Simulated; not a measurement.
Geometry relaxation of Si₂H₇OF

The run: geometry relaxation of Si₂H₇OF. Method and program: RKS B3LYP-D4/def2-SVP.

The input holds or restrains some coordinates. It belongs to a series of runs on one base structure; here: pulled along the bonds that form and break, towards end B. Figures and captions count atoms from 1; the log counts them from 0 in places.

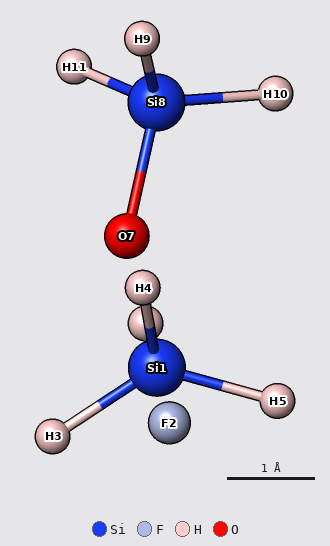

Fig. 1: The structure as given in the input (ball-and-stick view, seen at an oblique angle; atoms are numbered from 1 in the order of the input). Bond lengths as drawn: H–Si 1.45 to 1.47 Å and O–Si 1.61 Å.

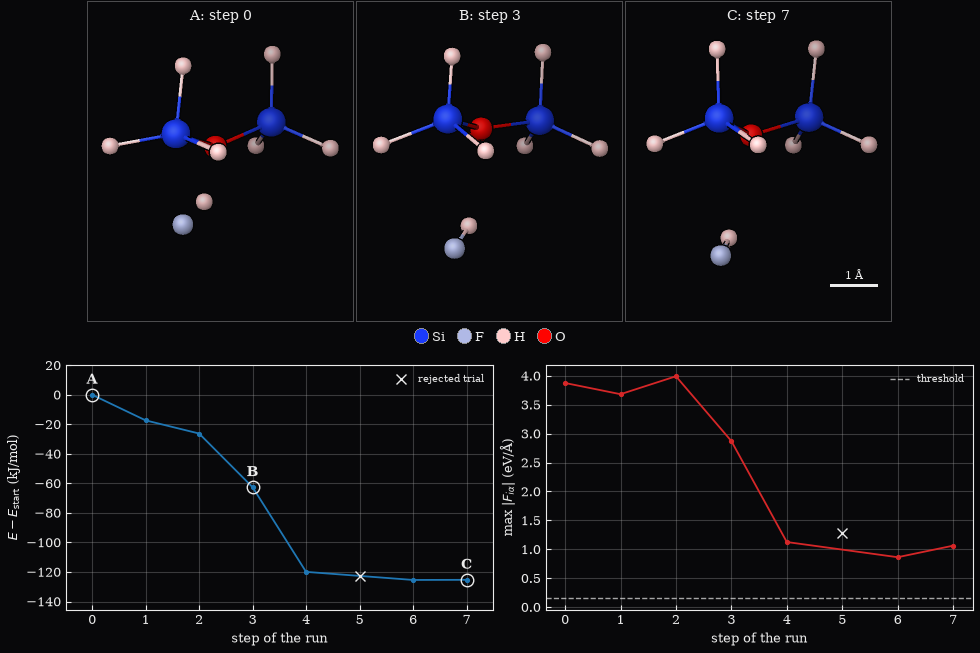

Fig. 2: Frames of the restrained relaxation (ball-and-stick view, seen at a tilt) above the curves, on which the letters mark them (the first geometry is step 0 here and step 1 in the log).

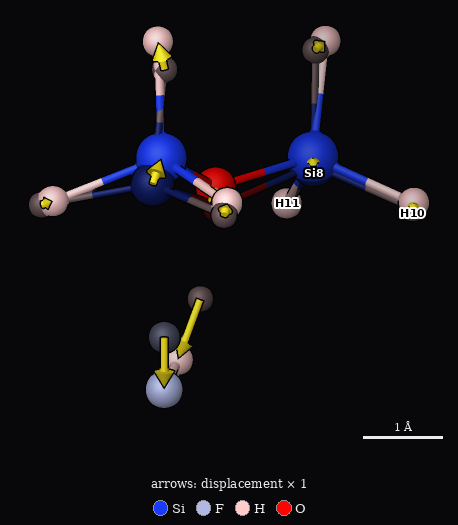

Fig. 3: Start (faint) and end (solid) with the displacements as yellow arrows, at true length (ball-and-stick view, seen at a tilt). The two geometries are laid on each other by the best rigid fit. After 7 geometry steps the energy has fallen by 125.3 kJ/mol. Largest force component: 3.9 eV/Å at the start, 1.1 eV/Å at the end. The line search rejected the trial step at point 5 (counted from 0) and went back. H6 moves most after the best rigid fit: 0.83 Å. Largest moves by element: H 0.83 Å, F 0.69 Å, Si 0.38 Å, O 0.30 Å. Among the contacts that change: Si1–O7 2.065 → 1.730 Å, F2–H6 1.201 → 0.912 Å, O7–Si8 1.613 → 1.665 Å, Si1–H5 1.451 → 1.485 Å. New bonds form: F2–H6 (1.20 → 0.91 Å). Among the angles that change: H3–Si1–H5 131.2° → 112.2°, H4–Si1–O7 90.8° → 108.0°, H3–Si1–H4 105.5° → 109.8°. (Atoms are counted from 1 in the order of the input.)

The input that produced these results follows, with the program's output.

The input:
```yaml
crystal:
  periodic: [false, false, false]
  atoms:
    - { symbol: Si, position_ang: [-0.9308, 1.1255, -0.8063] }
    - { symbol: F, position_ang: [0.3099, 0.2857, -2.1359] }
    - { symbol: H, position_ang: [-0.2334, 2.3322, -1.2082] }
    - { symbol: H, position_ang: [-1.5483, 1.441, 0.4926] }
    - { symbol: H, position_ang: [-1.9025, 0.3049, -1.5051] }
    - { symbol: H, position_ang: [0.7829, -0.1281, -1.1127] }
    - { symbol: O, position_ang: [0.5082, -0.0273, 0.1242] }
    - { symbol: Si, position_ang: [0.7045, -1.1133, 1.3004] }
    - { symbol: H, position_ang: [-0.0248, -0.6484, 2.4783] }
    - { symbol: H, position_ang: [0.1858, -2.4072, 0.8475] }
    - { symbol: H, position_ang: [2.1486, -1.165, 1.5251] }
basis:
  gaussian: { orbitals: def2-SVP }
hamiltonian:
  xc: b3lyp
  dispersion: d4
relax:
  f_tol: 0.15
  max_steps: 25
  restrain:
    - { distance: [0, 6], at: 1.77, k: 30.0 }
    - { distance: [5, 1], at: 0.88, k: 30.0 }
    - { distance: [0, 1], at: 2.98, k: 30.0 }
    - { distance: [5, 6], at: 2.27, k: 30.0 }
```

Launch command:
```bash
dft run input.yaml --threads 2 --pin off --max-ram 3072MiB --backend cpu --events-out ev --progress --plain --runs-dir out
```

Log:
```
The last accepted step is kept in [file] (removed where the run ends without a failure and the disk answers)
Engine: dft, aarch64-unknown-linux-gnu
Functional definition: B3LYP
  parameter a0 = 0.2
  parameter ax = 0.72
  parameter ac = 0.81
  exchange = (1 - a0 - ax)*slater_x + ax*b88_x + a0*exact_x
  correlation = (1 - ac)*vwn_rpa_c + ac*lyp_c
1005 factors; integrals over basis functions are off by at most 6.4e-4 eV
mean field evaluation 1: about -20621.5308 eV, gradient 5.1e1 eV
mean field evaluation 2: about -20612.1195 eV, gradient 8.8e1 eV
mean field evaluation 4: about -20625.9545 eV, gradient 5.6e0 eV
mean field evaluation 8: about -20626.0061 eV, gradient 1.5e-2 eV
mean field -20626.00611865 eV, -757.9917440514 hartree, gradient 2.4e-5 eV, S^2 0.000000; 0 other end points of the search recorded, 0 dependent functions left out
the calculation of the forces begins
reference -20626.00639275 eV, -757.9917541243 hartree; 26, 26 occupied and 73, 73 virtual orbitals, 1005 factors
relax step   1: F+E_penalty+E_count = -20626.33279879 eV  Δ(F+E_penalty+E_count) = +0.000e0 eV  max|allowed force component| = 3.876e0 eV/Å  E_restraint = 32.13533031 eV  max|allowed force component, restraints' pulls added| = 3.716e1 eV/Å  Δτ_max = 0.0000 Å  (23 SCF iters, accepted)
  distance Si 0 - O 6 = 2.0653 Å
  distance H 5 - F 1 = 1.2008 Å
  distance Si 0 - F 1 = 2.0031 Å
  distance H 5 - O 6 = 1.2710 Å
these checks for a lower state are left out or cut short: starts, cluster_reference, orbital_swaps, neighbouring_geometries, increment
1005 factors; integrals over basis functions are off by at most 6.6e-4 eV
mean field evaluation 16: about -20626.1777 eV, gradient 9.5e-1 eV
mean field -20626.18624455 eV, -757.9983635561 hartree, gradient 4.9e-5 eV, S^2 0.000000; 0 other end points of the search recorded, 0 dependent functions left out
the calculation of the forces begins
reference -20626.18651847 eV, -757.9983736222 hartree; 26, 26 occupied and 73, 73 virtual orbitals, 1005 factors
relax step   2: F+E_penalty+E_count = -20626.51231388 eV  Δ(F+E_penalty+E_count) = -1.795e-1 eV  max|allowed force component| = 3.682e0 eV/Å  E_restraint = 15.13390552 eV  max|allowed force component, restraints' pulls added| = 2.642e1 eV/Å  Δτ_max = 0.1944 Å  (28 SCF iters, accepted)
  distance Si 0 - O 6 = 1.9788 Å
  distance H 5 - F 1 = 1.0566 Å
  distance Si 0 - F 1 = 2.3092 Å
  distance H 5 - O 6 = 1.5742 Å
these checks for a lower state are left out or cut short: starts, cluster_reference, orbital_swaps, neighbouring_geometries, increment
1005 factors; integrals over basis functions are off by at most 6.9e-4 eV
mean field -20626.28093769 eV, -758.0018434647 hartree, gradient 5.3e-5 eV, S^2 0.000000; 0 other end points of the search recorded, 0 dependent functions left out
the calculation of the forces begins
reference -20626.28121363 eV, -758.0018536055 hartree; 26, 26 occupied and 73, 73 virtual orbitals, 1005 factors
relax step   3: F+E_penalty+E_count = -20626.60479072 eV  Δ(F+E_penalty+E_count) = -9.248e-2 eV  max|allowed force component| = 3.992e0 eV/Å  E_restraint = 4.92124892 eV  max|allowed force component, restraints' pulls added| = 1.033e1 eV/Å  Δτ_max = 0.1947 Å  (28 SCF iters, accepted)
  distance Si 0 - O 6 = 1.8803 Å
  distance H 5 - F 1 = 0.9155 Å
  distance Si 0 - F 1 = 2.5708 Å
  distance H 5 - O 6 = 1.8863 Å
these checks for a lower state are left out or cut short: starts, cluster_reference, orbital_swaps, neighbouring_geometries, increment
1005 factors; integrals over basis functions are off by at most 7.4e-4 eV
mean field evaluation 32: about -20626.6618 eV, gradient 2.2e-5 eV
mean field -20626.66178684 eV, -758.0158394129 hartree, gradient 2.2e-5 eV, S^2 0.000000; 0 other end points of the search recorded, 0 dependent functions left out
the calculation of the forces begins
reference -20626.66206475 eV, -758.0158496259 hartree; 26, 26 occupied and 73, 73 virtual orbitals, 1005 factors
relax step   4: F+E_penalty+E_count = -20626.98153038 eV  Δ(F+E_penalty+E_count) = -3.767e-1 eV  max|allowed force component| = 2.872e0 eV/Å  E_restraint = 0.61882834 eV  max|allowed force component, restraints' pulls added| = 5.162e0 eV/Å  Δτ_max = 0.1917 Å  (27 SCF iters, accepted)
  distance Si 0 - O 6 = 1.7739 Å
  distance H 5 - F 1 = 0.8940 Å
  distance Si 0 - F 1 = 2.8234 Å
  distance H 5 - O 6 = 2.1415 Å
these checks for a lower state are left out or cut short: starts, cluster_reference, orbital_swaps, neighbouring_geometries, increment
1005 factors; integrals over basis functions are off by at most 7.5e-4 eV
mean field -20627.26120327 eV, -758.0378675603 hartree, gradient 1.8e-5 eV, S^2 0.000000; 0 other end points of the search recorded, 0 dependent functions left out
the calculation of the forces begins
reference -20627.26148269 eV, -758.0378778287 hartree; 26, 26 occupied and 73, 73 virtual orbitals, 1005 factors
relax step   5: F+E_penalty+E_count = -20627.57572196 eV  Δ(F+E_penalty+E_count) = -5.942e-1 eV  max|allowed force component| = 1.126e0 eV/Å  E_restraint = 0.04614139 eV  max|allowed force component, restraints' pulls added| = 4.359e-1 eV/Å  Δτ_max = 0.1946 Å  (27 SCF iters, accepted)
  distance Si 0 - O 6 = 1.7258 Å
  distance H 5 - F 1 = 0.9127 Å
  distance Si 0 - F 1 = 2.9820 Å
  distance H 5 - O 6 = 2.2632 Å
these checks for a lower state are left out or cut short: starts, cluster_reference, orbital_swaps, neighbouring_geometries, increment
1005 factors; integrals over basis functions are off by at most 7.3e-4 eV
mean field -20627.28679329 eV, -758.0388079764 hartree, gradient 1.8e-5 eV, S^2 0.000000; 0 other end points of the search recorded, 0 dependent functions left out
the calculation of the forces begins
reference -20627.28707230 eV, -758.0388182296 hartree; 26, 26 occupied and 73, 73 virtual orbitals, 1005 factors
relax step   6: F+E_penalty+E_count = -20627.60126611 eV  Δ(F+E_penalty+E_count) = -2.554e-2 eV  max|allowed force component| = 1.281e0 eV/Å  E_restraint = 0.12369829 eV  max|allowed force component, restraints' pulls added| = 3.488e0 eV/Å  Δτ_max = 0.1939 Å  (27 SCF iters, rejected (line search))
  distance Si 0 - O 6 = 1.7273 Å
  distance H 5 - F 1 = 0.9592 Å
  distance Si 0 - F 1 = 2.9904 Å
  distance H 5 - O 6 = 2.2762 Å
these checks for a lower state are left out or cut short: starts, cluster_reference, orbital_swaps, neighbouring_geometries, increment
1005 factors; integrals over basis functions are off by at most 7.3e-4 eV
mean field -20627.31769086 eV, -758.0399434408 hartree, gradient 1.3e-5 eV, S^2 0.000000; 0 other end points of the search recorded, 0 dependent functions left out
the calculation of the forces begins
reference -20627.31797040 eV, -758.0399537140 hartree; 26, 26 occupied and 73, 73 virtual orbitals, 1005 factors
relax step   7: F+E_penalty+E_count = -20627.63249655 eV  Δ(F+E_penalty+E_count) = -5.677e-2 eV  max|allowed force component| = 8.634e-1 eV/Å  E_restraint = 0.05386873 eV  max|allowed force component, restraints' pulls added| = 8.587e-1 eV/Å  Δτ_max = 0.0926 Å  (26 SCF iters, accepted)
  distance Si 0 - O 6 = 1.7287 Å
  distance H 5 - F 1 = 0.9205 Å
  distance Si 0 - F 1 = 2.9810 Å
  distance H 5 - O 6 = 2.2543 Å
these checks for a lower state are left out or cut short: starts, cluster_reference, orbital_swaps, neighbouring_geometries, increment
1005 factors; integrals over basis functions are off by at most 7.3e-4 eV
mean field -20627.31693842 eV, -758.0399157895 hartree, gradient 5.2e-5 eV, S^2 0.000000; 0 other end points of the search recorded, 0 dependent functions left out
the calculation of the forces begins
reference -20627.31721794 eV, -758.0399260614 hartree; 26, 26 occupied and 73, 73 virtual orbitals, 1005 factors
relax step   8: F+E_penalty+E_count = -20627.63163734 eV  Δ(F+E_penalty+E_count) = +8.592e-4 eV  max|allowed force component| = 1.063e0 eV/Å  E_restraint = 0.03989338 eV  max|allowed force component, restraints' pulls added| = 8.446e-2 eV/Å  Δτ_max = 0.1000 Å  (23 SCF iters, accepted)
  distance Si 0 - O 6 = 1.7305 Å
  distance H 5 - F 1 = 0.9122 Å
  distance Si 0 - F 1 = 2.9820 Å
  distance H 5 - O 6 = 2.2623 Å
1005 factors; integrals over basis functions are off by at most 7.3e-4 eV
mean field evaluation 64: about -20627.0359 eV, gradient 1.2e1 eV
mean field -20627.31693842 eV, -758.0399157895 hartree, gradient 5.2e-5 eV, S^2 0.000000; 1 other end points of the search recorded, 0 dependent functions left out
the calculation of the forces begins
reference -20627.31721794 eV, -758.0399260614 hartree; 26, 26 occupied and 73, 73 virtual orbitals, 1005 factors
Total energy: -20627.63191685 eV, -758.0514910332 hartree
Atom 0 at    -0.989982     1.112395    -0.429719 Å, force     0.900810    -0.710992     0.528104 eV/Å
Atom 1 at     0.751197     0.030142    -2.595143 Å, force    -0.458034     0.141993    -0.904799 eV/Å
Atom 2 at    -0.342260     2.217144    -1.176792 Å, force    -0.021861    -0.011315     0.011602 eV/Å
Atom 3 at    -1.775779     1.667391     0.710079 Å, force     0.007052    -0.012561     0.018050 eV/Å
Atom 4 at    -1.888306     0.303505    -1.292533 Å, force     0.006209    -0.001524     0.003019 eV/Å
Atom 5 at     1.207408    -0.126135    -1.820860 Å, force     0.396923    -0.133784     1.062949 eV/Å
Atom 6 at     0.268741     0.120191     0.222752 Å, force    -0.775103     0.672087    -0.664776 eV/Å
Atom 7 at     0.603767    -1.061764     1.346527 Å, force    -0.014775     0.042567    -0.084461 eV/Å
Atom 8 at    -0.001857    -0.739415     2.669718 Å, force    -0.023761     0.027652     0.014349 eV/Å
Atom 9 at     0.082248    -2.380431     0.882448 Å, force    -0.005478    -0.007646     0.009914 eV/Å
Atom 10 at     2.084923    -1.143022     1.483424 Å, force    -0.011982    -0.006478     0.006050 eV/Å
Dipole moment:     0.015471    -0.030339     0.288396 e Å
```

Trajectory as extended XYZ (Å, eV, eV/Å), 8 frames, from step=1 to step=8:
```
11
Properties=species:S:1:pos:R:3:forces:R:3 step=1 energy=-20626.33280
Si   -0.9308    1.1255   -0.8063    1.9657  -1.4952   1.0446
F     0.3099    0.2857   -2.1359    0.7126  -0.5843   1.0771
H    -0.2334    2.3322   -1.2082   -0.1500   0.7027  -0.3062
H    -1.5483    1.4410    0.4926   -0.2708   0.1131   0.4295
H    -1.9025    0.3049   -1.5051   -0.6607  -0.0062  -0.3663
H     0.7829   -0.1281   -1.1127   -0.7487   0.5314   0.1999
O     0.5082   -0.0273    0.1242   -1.1934   2.3423  -3.8761
Si    0.7045   -1.1133    1.3004    0.1766  -0.8367   0.9175
H    -0.0248   -0.6484    2.4783   -0.2139   0.0602   0.5337
H     0.1858   -2.4072    0.8475   -0.1234  -0.5764   0.0213
H     2.1486   -1.1650    1.5251    0.5060  -0.2508   0.3249
11
Properties=species:S:1:pos:R:3:forces:R:3 step=2 energy=-20626.51231
Si   -0.9668    1.1431   -0.6795    2.9089  -2.1652  -0.1467
F     0.4448    0.1922   -2.2400    1.1173  -0.9394   2.0542
H    -0.2418    2.3327   -1.2038   -0.3367  -0.1360  -0.0676
H    -1.5659    1.4498    0.5281   -1.3646   0.7891   1.9686
H    -1.9032    0.3126   -1.4982    0.1543   0.3306   0.0854
H     0.8083   -0.1271   -1.3007   -0.8892   0.8239  -1.6295
O     0.4140    0.0426    0.2138   -1.5348   2.2328  -3.6823
Si    0.7006   -1.1158    1.3150   -0.1997  -0.1035   0.3698
H    -0.0275   -0.6505    2.4891   -0.1809  -0.1821   0.8590
H     0.1845   -2.4128    0.8477   -0.0502  -0.4721   0.0032
H     2.1534   -1.1669    1.5284    0.3756  -0.1782   0.1858
11
Properties=species:S:1:pos:R:3:forces:R:3 step=3 energy=-20626.60479
Si   -0.9957    1.1559   -0.5587    3.9923  -2.7048  -2.4479
F     0.5599    0.1129   -2.3197   -0.2240   0.2095  -1.4805
H    -0.2477    2.3225   -1.2020   -0.5784  -0.5956   0.3059
H    -1.5949    1.4670    0.5690   -2.5537   1.4909   3.6285
H    -1.8930    0.3199   -1.4924    0.5484   0.5978   0.5952
H     0.8496   -0.1442   -1.4903    0.5086  -0.3410   1.5528
O     0.3159    0.1176    0.2999   -1.3415   1.6546  -3.2410
Si    0.6941   -1.1109    1.3167   -0.4797   0.4688   0.1694
H    -0.0286   -0.6557    2.5018   -0.0827  -0.3914   0.9720
H     0.1845   -2.4171    0.8471    0.0014  -0.3062  -0.0751
H     2.1560   -1.1678    1.5286    0.2093  -0.0827   0.0207
11
Properties=species:S:1:pos:R:3:forces:R:3 step=4 energy=-20626.98153
Si   -1.0018    1.1557   -0.4757    2.8719  -1.9074  -1.8503
F     0.6682    0.0400   -2.4600   -0.6053   0.5106  -2.2471
H    -0.2675    2.2989   -1.1874   -0.5315  -0.5833   0.4373
H    -1.6681    1.5130    0.6503   -2.0237   1.2605   2.2581
H    -1.8703    0.3404   -1.4666    0.5623   0.5146   0.7284
H     0.9251   -0.1883   -1.6347    0.7340  -0.5453   2.4046
O     0.2288    0.1856    0.3557   -0.5068   0.5888  -2.5023
Si    0.6746   -1.0879    1.3160   -0.4603   0.4949   0.2265
H    -0.0288   -0.6736    2.5362    0.0190  -0.4444   0.7992
H     0.1871   -2.4174    0.8433    0.0212   0.0292  -0.1172
H     2.1527   -1.1665    1.5228   -0.0808   0.0817  -0.1372
11
Properties=species:S:1:pos:R:3:forces:R:3 step=5 energy=-20627.57572
Si   -0.9950    1.1536   -0.4351    1.0858  -0.8837   0.3137
F     0.7283   -0.0228   -2.5655   -0.3319   0.1861  -0.8750
H    -0.3177    2.2662   -1.1479   -0.0125  -0.0064   0.0820
H    -1.8099    1.6438    0.6759   -0.3777   0.2794   0.3089
H    -1.8323    0.3683   -1.3824    0.0251  -0.0278   0.1002
H     1.0731   -0.2336   -1.7471    0.3256  -0.1558   1.0521
O     0.2159    0.1735    0.3075   -0.4174   0.3779  -1.1262
Si    0.6367   -1.0627    1.3382   -0.2304   0.2130   0.1089
H    -0.0067   -0.7490    2.6489    0.1002  -0.2085   0.0680
H     0.1853   -2.3938    0.8282   -0.0850   0.0797  -0.0024
H     2.1223   -1.1435    1.4792   -0.0819   0.1461  -0.0302
11
Properties=species:S:1:pos:R:3:forces:R:3 step=6 energy=-20627.60127 accepted=F
Si   -0.9880    1.1404   -0.4336    0.7405  -0.8264   0.6487
F     0.6750   -0.1118   -2.5804    0.9212   0.0470   1.2812
H    -0.3108    2.2541   -1.1367    0.0425   0.0075  -0.0214
H    -1.8235    1.6833    0.6774    0.0268   0.0036  -0.0010
H    -1.8461    0.3458   -1.3464   -0.0182   0.0078   0.0067
H     1.2033   -0.0936   -1.7800   -0.9542  -0.0409  -1.1020
O     0.2305    0.1351    0.2651   -0.6736   0.8440  -0.8726
Si    0.6182   -1.0652    1.3406   -0.0992  -0.0558   0.0763
H     0.0105   -0.7917    2.6772    0.0117  -0.0072  -0.0165
H     0.1290   -2.3863    0.8448    0.0167   0.0160   0.0172
H     2.1021   -1.1101    1.4717   -0.0143   0.0045  -0.0165
11
Properties=species:S:1:pos:R:3:forces:R:3 step=7 energy=-20627.63250
Si   -0.9927    1.1388   -0.4337    0.8634  -0.6811   0.6209
F     0.7197   -0.0361   -2.5723   -0.1805   0.0585  -0.4561
H    -0.3158    2.2541   -1.1370   -0.0116   0.0002  -0.0069
H    -1.8212    1.6791    0.6848    0.0172  -0.0242  -0.0146
H    -1.8516    0.3455   -1.3468   -0.0152  -0.0210   0.0142
H     1.1531   -0.1974   -1.7764    0.1389  -0.0283   0.6176
O     0.2411    0.1440    0.2567   -0.7369   0.6866  -0.8116
Si    0.6193   -1.0569    1.3388   -0.0611  -0.0082   0.0542
H     0.0071   -0.7878    2.6737    0.0017   0.0045  -0.0202
H     0.1387   -2.3793    0.8406   -0.0121   0.0030   0.0035
H     2.1022   -1.1039    1.4716   -0.0039   0.0100  -0.0011
11
Properties=species:S:1:pos:R:3:forces:R:3 step=8 energy=-20627.63164
Si   -0.9900    1.1124   -0.4297    0.9008  -0.7110   0.5281
F     0.7512    0.0301   -2.5951   -0.4580   0.1420  -0.9048
H    -0.3423    2.2171   -1.1768   -0.0219  -0.0113   0.0116
H    -1.7758    1.6674    0.7101    0.0071  -0.0126   0.0181
H    -1.8883    0.3035   -1.2925    0.0062  -0.0015   0.0030
H     1.2074   -0.1261   -1.8209    0.3969  -0.1338   1.0629
O     0.2687    0.1202    0.2228   -0.7751   0.6721  -0.6648
Si    0.6038   -1.0618    1.3465   -0.0148   0.0426  -0.0845
H    -0.0019   -0.7394    2.6697   -0.0238   0.0277   0.0143
H     0.0822   -2.3804    0.8824   -0.0055  -0.0076   0.0099
H     2.0849   -1.1430    1.4834   -0.0120  -0.0065   0.0060
```

Summary:

| quantity | value |
| --- | --- |
| outcome | converged under the restraints of the input |
| total energy | −20627.6319 eV |
| mean-field energy | −20627.3172 eV |
| largest force (length of the vector) at the end, held atoms and coordinates included | 1.263 eV/Å |
| hardware | 2 threads of Arm Neoverse V1, 24 GiB of memory available, shared host |
| wall time | 20 s (CPU time 39 s) |
| peak memory | 0.2 GiB |
